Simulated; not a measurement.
# C2H4AlF: geometry relaxation

The run: geometry relaxation of C2H4AlF. Method and program: PBE0/def2-SVP, RKS.

Figures and captions count atoms from 1; the log counts them from 0 in places.

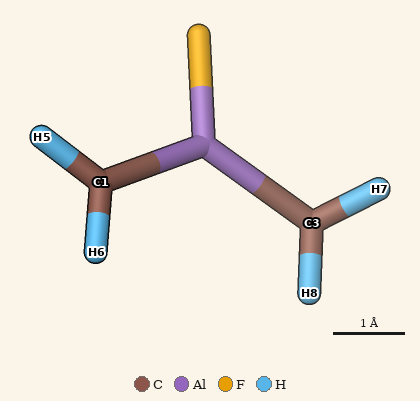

Figure 1. The structure as given in the input (stick view, seen at a tilt; atoms are numbered from 1 in the order of the input). Sticks mark near contacts. Bond lengths as drawn: Al–C 1.92 to 1.94 Å, Al–F 1.66 Å and C–H 1.09 Å.

Input file:
```yaml
crystal:
  periodic: [false, false, false]
  atoms:
    - {symbol: C, position_ang: [-0.686400, 1.587500, -0.820000]}
    - {symbol: Al, position_ang: [-0.112800, -0.228700, -0.596500]}
    - {symbol: C, position_ang: [0.607100, -1.002300, 1.029300]}
    - {symbol: F, position_ang: [-0.253200, -1.209400, -1.924700]}
    - {symbol: H, position_ang: [-1.086800, 1.989200, -1.748800]}
    - {symbol: H, position_ang: [-0.649000, 2.336800, -0.031000]}
    - {symbol: H, position_ang: [1.611200, -1.403400, 0.860100]}
    - {symbol: H, position_ang: [0.667900, -0.276300, 1.843700]}
basis:
  gaussian: {orbitals: def2-SVP}
hamiltonian: {xc: pbe0}
relax: {}
```

Run on 1 thread of Arm Neoverse V1, 24 GiB of memory available, shared host.

Launched with:
```bash
dft run run.yaml --threads 1 --pin off --max-ram 3480MiB --events-out events.jsonl --progress --plain --runs-dir runs
```

Log:
```
The last accepted step is kept in runs//last_step.txt (removed where the run ends without a failure and the disk answers)
Functional definition: PBE0
  name "PBE0"
  parameter a = 0.25
  parameter kappa = 0.804
  parameter beta = 0.06672455060314922
  exchange = (1 - a)*pbe_x(kappa = kappa, mu = beta*pi^2/3) + a*exact_x
  correlation = pbe_c(beta = beta)
854 factors; integrals over basis functions are off by at most 3.6e-4 eV
mean field evaluation 1: about -11427.2470 eV, gradient 5.9e1 eV
mean field evaluation 2: about -11404.9858 eV, gradient 9.4e1 eV
mean field evaluation 4: about -11429.2355 eV, gradient 3.9e1 eV
mean field evaluation 8: about -11436.0792 eV, gradient 1.6e0 eV
mean field evaluation 16: about -11436.0988 eV, gradient 1.2e-3 eV
mean field -11436.09880789 eV, -420.2688795236 hartree, gradient 3.2e-5 eV, S^2 0.000000; 0 other end points of the search recorded, 0 dependent functions left out
the calculation of the forces begins
reference -11436.09883620 eV, -420.2688805642 hartree; 19, 19 occupied and 61, 61 virtual orbitals, 854 factors
relax step   1: F+E_penalty+E_count = -11436.09880789 eV  Δ(F+E_penalty+E_count) = +0.000e0 eV  max|allowed force component| = 2.189e0 eV/Å  Δτ_max = 0.0000 Å  (29 SCF iters, accepted)
these checks for a lower state are left out or cut short: starts, cluster_reference, orbital_swaps, neighbouring_geometries, increment
854 factors; integrals over basis functions are off by at most 3.6e-4 eV
mean field -11436.59609896 eV, -420.2871546336 hartree, gradient 2.0e-5 eV, S^2 0.000000; 0 other end points of the search recorded, 0 dependent functions left out
[... from here on the field's lines of each further geometry are left out, up to the last ...]
relax step   2: F+E_penalty+E_count = -11436.59609896 eV  Δ(F+E_penalty+E_count) = -4.973e-1 eV  max|allowed force component| = 1.357e0 eV/Å  Δτ_max = 0.1962 Å  (32 SCF iters, accepted)
relax step   3: F+E_penalty+E_count = -11436.73574158 eV  Δ(F+E_penalty+E_count) = -1.396e-1 eV  max|allowed force component| = 9.693e-1 eV/Å  Δτ_max = 0.1941 Å  (32 SCF iters, accepted)
relax step   4: F+E_penalty+E_count = -11436.83846668 eV  Δ(F+E_penalty+E_count) = -1.027e-1 eV  max|allowed force component| = 5.772e-1 eV/Å  Δτ_max = 0.1882 Å  (32 SCF iters, accepted)
relax step   5: F+E_penalty+E_count = -11436.91089358 eV  Δ(F+E_penalty+E_count) = -7.243e-2 eV  max|allowed force component| = 2.864e-1 eV/Å  Δτ_max = 0.1955 Å  (32 SCF iters, accepted)
relax step   6: F+E_penalty+E_count = -11436.96746978 eV  Δ(F+E_penalty+E_count) = -5.658e-2 eV  max|allowed force component| = 4.189e-1 eV/Å  Δτ_max = 0.1956 Å  (32 SCF iters, accepted)
relax step   7: F+E_penalty+E_count = -11437.05498473 eV  Δ(F+E_penalty+E_count) = -8.751e-2 eV  max|allowed force component| = 4.193e-1 eV/Å  Δτ_max = 0.1952 Å  (32 SCF iters, accepted)
relax step   8: F+E_penalty+E_count = -11437.19531438 eV  Δ(F+E_penalty+E_count) = -1.403e-1 eV  max|allowed force component| = 5.202e-1 eV/Å  Δτ_max = 0.1950 Å  (32 SCF iters, accepted)
relax step   9: F+E_penalty+E_count = -11437.39651874 eV  Δ(F+E_penalty+E_count) = -2.012e-1 eV  max|allowed force component| = 6.447e-1 eV/Å  Δτ_max = 0.1949 Å  (30 SCF iters, accepted)
relax step  10: F+E_penalty+E_count = -11437.75112716 eV  Δ(F+E_penalty+E_count) = -3.546e-1 eV  max|allowed force component| = 9.683e-1 eV/Å  Δτ_max = 0.1998 Å  (28 SCF iters, accepted)
relax step  11: F+E_penalty+E_count = -11438.30581335 eV  Δ(F+E_penalty+E_count) = -5.547e-1 eV  max|allowed force component| = 1.088e0 eV/Å  Δτ_max = 0.1965 Å  (28 SCF iters, accepted)
relax step  12: F+E_penalty+E_count = -11438.72227271 eV  Δ(F+E_penalty+E_count) = -4.165e-1 eV  max|allowed force component| = 7.440e-1 eV/Å  Δτ_max = 0.1976 Å  (28 SCF iters, accepted)
relax step  13: F+E_penalty+E_count = -11438.93624422 eV  Δ(F+E_penalty+E_count) = -2.140e-1 eV  max|allowed force component| = 2.770e-1 eV/Å  Δτ_max = 0.1991 Å  (32 SCF iters, accepted)
relax step  14: F+E_penalty+E_count = -11438.94241691 eV  Δ(F+E_penalty+E_count) = -6.173e-3 eV  max|allowed force component| = 5.580e-1 eV/Å  Δτ_max = 0.1592 Å  (28 SCF iters, accepted)
relax step  15: F+E_penalty+E_count = -11438.96713060 eV  Δ(F+E_penalty+E_count) = -2.471e-2 eV  max|allowed force component| = 1.894e-1 eV/Å  Δτ_max = 0.0882 Å  (29 SCF iters, accepted)
relax step  16: F+E_penalty+E_count = -11438.97226864 eV  Δ(F+E_penalty+E_count) = -5.138e-3 eV  max|allowed force component| = 1.678e-2 eV/Å  Δτ_max = 0.0376 Å  (28 SCF iters, accepted)
the calculation of the forces begins
reference -11438.97246096 eV, -420.3744843261 hartree; 19, 19 occupied and 61, 61 virtual orbitals, 854 factors
relax step  17: F+E_penalty+E_count = -11438.97243214 eV  Δ(F+E_penalty+E_count) = -1.635e-4 eV  max|allowed force component| = 8.951e-3 eV/Å  Δτ_max = 0.0066 Å  (22 SCF iters, accepted)
```

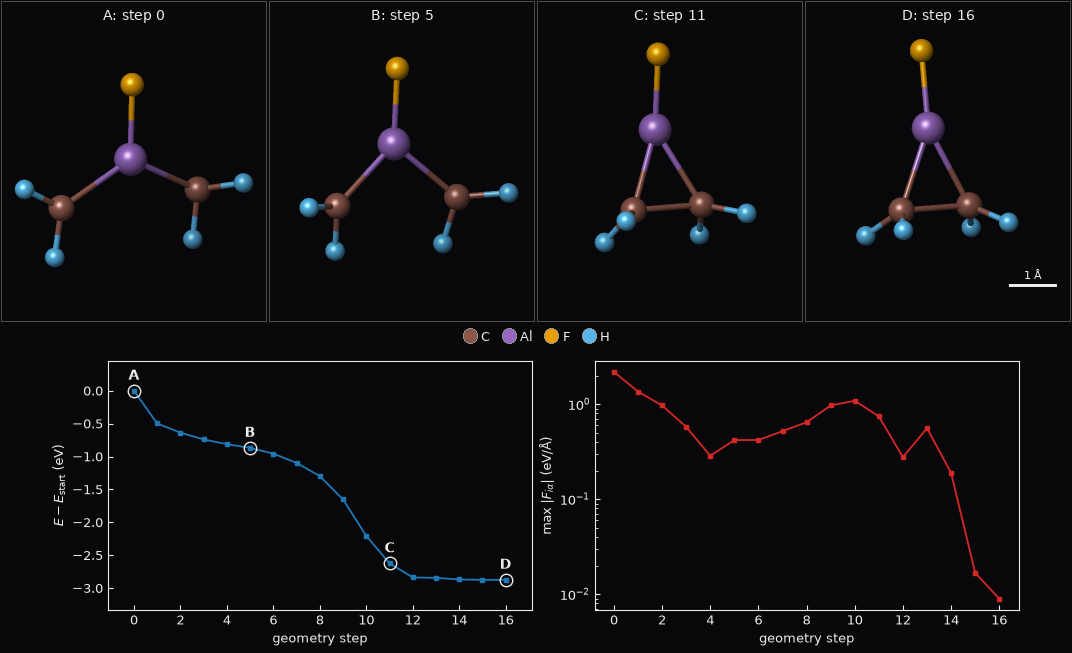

Figure 2. Frames of the relaxation (ball-and-stick view, seen at a tilt) above the curves, on which the letters mark them (the first geometry is step 0 here and step 1 in the log).

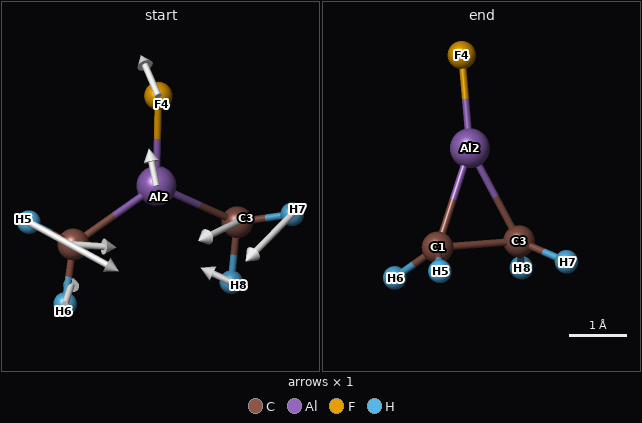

Figure 3. Before (left) and after (right) the relaxation, at one scale (ball-and-stick view, seen at a tilt). The white arrows give the displacements, at true length. H5 moves most after the best rigid fit: 1.82 Å. By element the largest moves are H 1.82 Å, C 1.07 Å, F 0.97 Å, Al 0.68 Å. Distances before and after: C1–C3 3.435 → 1.621 Å, Al2–C3 1.939 → 1.891 Å, C1–Al2 1.918 → 1.891 Å, C1–H5 1.088 → 1.100 Å. New bonds form: C1–C3 (3.44 → 1.62 Å). Among the angles that change: C1–Al2–C3 125.9° → 50.7°, C1–Al2–F4 116.2° → 154.6°, C3–Al2–F4 117.9° → 154.6°. Over 16 geometry steps the energy falls by 2.874 eV. Largest force component: 2.2 eV/Å at the start, 0.009 eV/Å at the end. (Atoms are counted from 1 in the order of the input.)

```
854 factors; integrals over basis functions are off by at most 6.2e-4 eV
mean field -11438.97243214 eV, -420.3744832671 hartree, gradient 2.2e-5 eV, S^2 0.000000; 1 other end points of the search recorded, 0 dependent functions left out
the calculation of the forces begins
reference -11438.97246096 eV, -420.3744843261 hartree; 19, 19 occupied and 61, 61 virtual orbitals, 854 factors
Total energy: -11438.97246096 eV, -420.3744843261 hartree
Atom 0 at    -0.227684     1.084308    -0.335794 Å, force     0.008951     0.003557     0.001873 eV/Å
Atom 1 at    -0.424061    -0.672786    -1.007597 Å, force     0.001736    -0.001647    -0.001858 eV/Å
Atom 2 at     0.522872    -0.072428     0.515649 Å, force    -0.002699     0.005564     0.003069 eV/Å
Atom 3 at    -0.972094    -1.815090    -2.075634 Å, force    -0.002504     0.000619     0.002170 eV/Å
Atom 4 at     0.452697     1.821586    -0.786098 Å, force    -0.002092    -0.000662    -0.000845 eV/Å
Atom 5 at    -1.017428     1.612698     0.217552 Å, force     0.000830    -0.007725     0.001186 eV/Å
Atom 6 at     1.617644     0.026817     0.542226 Å, force    -0.001289     0.001044    -0.001221 eV/Å
Atom 7 at     0.146055    -0.191707     1.541797 Å, force    -0.002934    -0.000750    -0.004374 eV/Å
Dipole moment:     0.042165     0.091205     0.086328 e Å
```

Trajectory as extended XYZ (Å, eV, eV/Å), 17 frames, from step=1 to step=17:
```
8
Properties=species:S:1:pos:R:3:forces:R:3 step=1 energy=-11436.09881
C    -0.6864    1.5875   -0.8200   -0.4100  -0.8002   0.6858
Al   -0.1128   -0.2287   -0.5965   -0.3152  -0.3391   0.5132
C     0.6071   -1.0023    1.0293    0.6327   2.1891  -1.5461
F    -0.2532   -1.2094   -1.9247   -0.0526  -0.3058  -0.5092
H    -1.0868    1.9892   -1.7488    0.3774   0.2520  -0.4994
H    -0.6490    2.3368   -0.0310    0.0219   0.2574   0.2429
H     1.6112   -1.4034    0.8601   -0.0124  -1.0382   0.3917
H     0.6679   -0.2763    1.8437   -0.2418  -0.2151   0.7210
8
Properties=species:S:1:pos:R:3:forces:R:3 step=2 energy=-11436.59610
C    -0.8259    1.5500   -0.7768    0.5950   0.3274  -0.5488
Al   -0.1721   -0.2377   -0.6398   -0.2314  -0.0329   0.3601
C     0.6972   -0.8440    0.9563    1.3567   0.3327   0.0681
F    -0.2645   -1.2297   -1.9718   -0.0347  -0.2137  -0.2313
H    -0.9827    2.0288   -1.7861    0.0701  -0.3800   0.7555
H    -0.6579    2.3333   -0.0168   -0.3511  -0.2053   0.0571
H     1.6155   -1.5281    0.9225   -1.2690   0.5654   0.1061
H     0.6884   -0.2792    1.9246   -0.1354  -0.3935  -0.5669
8
Properties=species:S:1:pos:R:3:forces:R:3 step=3 energy=-11436.73574
C    -0.7485    1.5556   -0.8034    0.1331   0.7785   0.5659
Al   -0.1437   -0.2388   -0.6708   -0.1046  -0.0214   0.2163
C     0.7764   -0.7554    0.9148    0.7063  -0.5915   0.1859
F    -0.3214   -1.2869   -1.9593    0.0516  -0.0545  -0.0692
H    -0.9021    2.0690   -1.7807    0.0339  -0.1668   0.4454
H    -0.8311    2.2900    0.0593    0.0580  -0.8185  -0.8464
H     1.5471   -1.5989    0.9529   -0.8789   0.9693  -0.0479
H     0.7214   -0.2413    1.8992    0.0005  -0.0951  -0.4500
8
Properties=species:S:1:pos:R:3:forces:R:3 step=4 energy=-11436.83847
C    -0.7107    1.5038   -0.7601    0.0674   0.5772   0.2160
Al   -0.1663   -0.3004   -0.7158   -0.2005  -0.0289  -0.0111
C     0.7475   -0.7090    0.8761    0.4842  -0.3455   0.3288
F    -0.3265   -1.3330   -2.0178    0.0255  -0.0494  -0.0336
H    -0.8593    2.0901   -1.6901    0.0230  -0.1099   0.2803
H    -0.7760    2.1653    0.1389    0.0353  -0.4567  -0.4562
H     1.4985   -1.5347    0.9877   -0.4161   0.5726  -0.0098
H     0.6908   -0.0887    1.7933   -0.0189  -0.1595  -0.3145
8
Properties=species:S:1:pos:R:3:forces:R:3 step=5 energy=-11436.91089
C    -0.6594    1.4518   -0.7217    0.0107   0.0963  -0.1925
Al   -0.2368   -0.3864   -0.7609   -0.0968   0.1132  -0.0332
C     0.7261   -0.6551    0.8288   -0.1023   0.1382   0.2222
F    -0.3717   -1.4052   -2.0758   -0.0271  -0.0359   0.0277
H    -0.7785    2.1323   -1.5865    0.1134  -0.1119   0.1801
H    -0.6833    2.0148    0.2222   -0.0373  -0.0913   0.0378
H     1.5328   -1.3790    1.0117    0.0889   0.0950   0.0443
H     0.5687    0.0204    1.6943    0.0505  -0.2035  -0.2864
8
Properties=species:S:1:pos:R:3:forces:R:3 step=6 energy=-11436.96747
C    -0.6306    1.4115   -0.7008    0.0779   0.2690  -0.0090
Al   -0.3192   -0.4484   -0.7767    0.0240   0.0761  -0.0638
C     0.6929   -0.6280    0.8012    0.0549   0.1926   0.0170
F    -0.4322   -1.4629   -2.0975   -0.0689  -0.0178   0.0926
H    -0.5983    2.1694   -1.5199    0.0974  -0.3738   0.4189
H    -0.7164    1.8956    0.2926   -0.0225  -0.1368  -0.2881
H     1.5998   -1.2317    0.9926   -0.1283   0.2048  -0.0839
H     0.5021    0.0879    1.6205   -0.0346  -0.2140  -0.0838
8
Properties=species:S:1:pos:R:3:forces:R:3 step=7 energy=-11437.05499
C    -0.5973    1.3785   -0.6808    0.2341   0.0807   0.0406
Al   -0.3886   -0.4923   -0.7834    0.1417   0.0460  -0.1328
C     0.6881   -0.5715    0.7594   -0.0385   0.2302   0.1439
F    -0.5001   -1.5133   -2.0981   -0.0969  -0.0173   0.0951
H    -0.4363    2.1658   -1.4554    0.0666  -0.4193   0.3967
H    -0.7273    1.8171    0.3226   -0.0931   0.0002  -0.1631
H     1.6730   -1.0603    0.9347   -0.3425   0.3531  -0.1659
H     0.3864    0.0694    1.6131    0.1286  -0.2737  -0.2146
8
Properties=species:S:1:pos:R:3:forces:R:3 step=8 energy=-11437.19531
C    -0.5176    1.3405   -0.6400   -0.0950  -0.1432   0.4688
Al   -0.4377   -0.5331   -0.7963    0.0957   0.0474  -0.1933
C     0.6617   -0.5240    0.7265    0.1499   0.4615   0.0622
F    -0.5670   -1.5606   -2.1024   -0.0891  -0.0169   0.0953
H    -0.2720    2.1300   -1.3817    0.2268  -0.2979   0.3444
H    -0.7969    1.7649    0.3484    0.0977  -0.0953  -0.4436
H     1.7114   -0.8858    0.8564   -0.5202   0.3350  -0.1523
H     0.3160    0.0616    1.6014    0.1342  -0.2907  -0.1815
8
Properties=species:S:1:pos:R:3:forces:R:3 step=9 energy=-11437.39652
C    -0.5071    1.2907   -0.5989    0.6447  -0.0012   0.1812
Al   -0.4893   -0.5705   -0.8113    0.1557  -0.1375  -0.1273
C     0.6505   -0.4283    0.6743   -0.3854   0.4240   0.0281
F    -0.6033   -1.6030   -2.1121   -0.1214  -0.0183   0.0641
H    -0.1086    2.0776   -1.2892   -0.0414  -0.5280   0.4580
H    -0.8195    1.7205    0.3625   -0.1062   0.0472  -0.1094
H     1.7119   -0.7395    0.7893   -0.2952   0.4346  -0.2452
H     0.2635    0.0460    1.5975    0.1492  -0.2208  -0.2495
8
Properties=species:S:1:pos:R:3:forces:R:3 step=10 energy=-11437.75113
C    -0.3998    1.2250   -0.5158    0.4292  -0.1729   0.3514
Al   -0.5369   -0.6188   -0.8253    0.1145  -0.0537  -0.2096
C     0.6135   -0.3460    0.6301   -0.5721   0.9683  -0.0298
F    -0.6447   -1.6369   -2.1347   -0.1503  -0.0812   0.0467
H     0.0201    2.0071   -1.2074    0.1348  -0.6845   0.6393
H    -0.8649    1.6924    0.3687    0.0602  -0.0733  -0.2193
H     1.6988   -0.5605    0.7016   -0.2253   0.3965  -0.2182
H     0.2119    0.0311    1.5949    0.2090  -0.2993  -0.3605
8
Properties=species:S:1:pos:R:3:forces:R:3 step=11 energy=-11438.30581
C    -0.3041    1.1470   -0.4205    0.3655  -0.2458   0.5922
Al   -0.5853   -0.6616   -0.8449    0.2837  -0.0302  -0.2572
C     0.5732   -0.2079    0.5662   -0.9285   1.0877   0.1672
F    -0.6790   -1.6735   -2.1566   -0.2410  -0.1530   0.0208
H     0.1561    1.9135   -1.1053    0.1726  -0.7240   0.6995
H    -0.8919    1.6530    0.3710    0.1805  -0.1067  -0.3387
H     1.6653   -0.3870    0.6156   -0.2132   0.4746  -0.2461
H     0.1638    0.0099    1.5866    0.3803  -0.3026  -0.6377
8
Properties=species:S:1:pos:R:3:forces:R:3 step=12 energy=-11438.72227
C    -0.2326    1.0751   -0.3325   -0.4980   0.6404  -0.0513
Al   -0.6087   -0.6942   -0.8695    0.4772   0.0745  -0.3309
C     0.5168   -0.0896    0.5183    0.1234  -0.1096   0.7440
F    -0.7165   -1.7105   -2.1743   -0.3099  -0.1921   0.0317
H     0.2836    1.8157   -0.9917    0.1254  -0.5211   0.5141
H    -0.9030    1.6191    0.3633    0.1801  -0.0109  -0.3614
H     1.6249   -0.2103    0.5368   -0.4609   0.3350  -0.1514
H     0.1336   -0.0119    1.5617    0.3628  -0.2161  -0.3948
8
Properties=species:S:1:pos:R:3:forces:R:3 step=13 energy=-11438.93624
C    -0.2352    1.0968   -0.3200   -0.1085  -0.0283  -0.0325
Al   -0.4774   -0.6662   -0.9539    0.0945  -0.1702  -0.2770
C     0.5245   -0.0698    0.5339   -0.0531  -0.0403   0.0114
F    -0.8898   -1.7861   -2.1120   -0.0553   0.0827   0.1578
H     0.3947    1.8140   -0.8720    0.1275  -0.1118   0.1861
H    -1.0105    1.6541    0.2287    0.1237  -0.0697   0.0963
H     1.6277   -0.0598    0.5388   -0.1219   0.1981  -0.0578
H     0.1641   -0.1897    1.5684   -0.0069   0.1396  -0.0844
8
Properties=species:S:1:pos:R:3:forces:R:3 step=14 energy=-11438.94242
C    -0.2387    1.0686   -0.3341    0.0782   0.0376  -0.0939
Al   -0.4373   -0.6876   -1.0150    0.3035   0.5580   0.4935
C     0.5137   -0.0724    0.5039   -0.0370  -0.1115   0.0621
F    -0.9650   -1.8126   -2.0800   -0.2319  -0.4630  -0.4246
H     0.4890    1.7771   -0.7491   -0.1539   0.1799  -0.1899
H    -1.0014    1.6063    0.2410   -0.1045   0.1022  -0.0415
H     1.6005    0.0768    0.5155    0.0929  -0.1541   0.0852
H     0.1371   -0.1627    1.5300    0.0528  -0.1491   0.1090
8
Properties=species:S:1:pos:R:3:forces:R:3 step=15 energy=-11438.96713
C    -0.2292    1.0828   -0.3354   -0.0951   0.0110   0.0722
Al   -0.4206   -0.6735   -1.0111   -0.1056  -0.0377   0.0338
C     0.5128   -0.0754    0.5210    0.1894   0.0499  -0.0983
F    -0.9626   -1.8151   -2.0849    0.0248   0.0311   0.0217
H     0.4402    1.8146   -0.8122    0.0677  -0.0356   0.0833
H    -0.9943    1.6214    0.2413   -0.0763   0.0068  -0.0942
H     1.6066    0.0312    0.5425    0.0396  -0.0445   0.0268
H     0.1450   -0.1926    1.5509   -0.0444   0.0189  -0.0453
8
Properties=species:S:1:pos:R:3:forces:R:3 step=16 energy=-11438.97227
C    -0.2273    1.0840   -0.3360   -0.0067   0.0080   0.0086
Al   -0.4245   -0.6732   -1.0079    0.0168  -0.0042  -0.0161
C     0.5229   -0.0723    0.5152   -0.0055  -0.0006   0.0090
F    -0.9749   -1.8163   -2.0747    0.0007   0.0110   0.0131
H     0.4564    1.8207   -0.7817   -0.0082   0.0032  -0.0153
H    -1.0188    1.6135    0.2139    0.0059  -0.0115   0.0075
H     1.6169    0.0334    0.5421    0.0042  -0.0166  -0.0008
H     0.1472   -0.1964    1.5413   -0.0072   0.0108  -0.0060
8
Properties=species:S:1:pos:R:3:forces:R:3 step=17 energy=-11438.97243
C    -0.2277    1.0843   -0.3358    0.0090   0.0036   0.0019
Al   -0.4241   -0.6728   -1.0076    0.0017  -0.0016  -0.0019
C     0.5229   -0.0724    0.5156   -0.0027   0.0056   0.0031
F    -0.9721   -1.8151   -2.0756   -0.0025   0.0006   0.0022
H     0.4527    1.8216   -0.7861   -0.0021  -0.0007  -0.0008
H    -1.0174    1.6127    0.2176    0.0008  -0.0077   0.0012
H     1.6176    0.0268    0.5422   -0.0013   0.0010  -0.0012
H     0.1461   -0.1917    1.5418   -0.0029  -0.0008  -0.0044
```

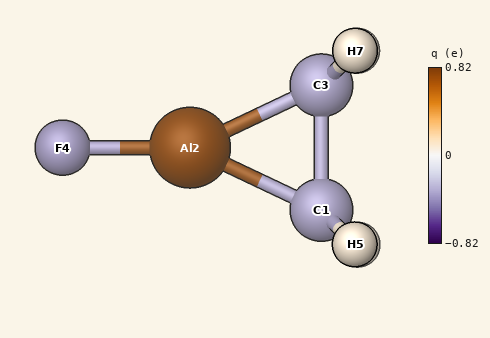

Figure 4. Mulliken charges, as the colour of each atom (ball-and-stick view, seen on its broad side; atoms are numbered from 1 in the order of the input). By element: C −0.35, Al +0.78, F −0.39 and H +0.08 e.

Results in brief:

| quantity | value |
| --- | --- |
| outcome | converged |
| total energy | −420.374484 hartree |
| basis functions | 80 |
| largest force | 0.010 eV/Å |
| SCF solution under orbital rotations | stable |
| dipole moment | 0.64 D |
| wall time | 54 s |
| peak memory | 0.15 GiB |
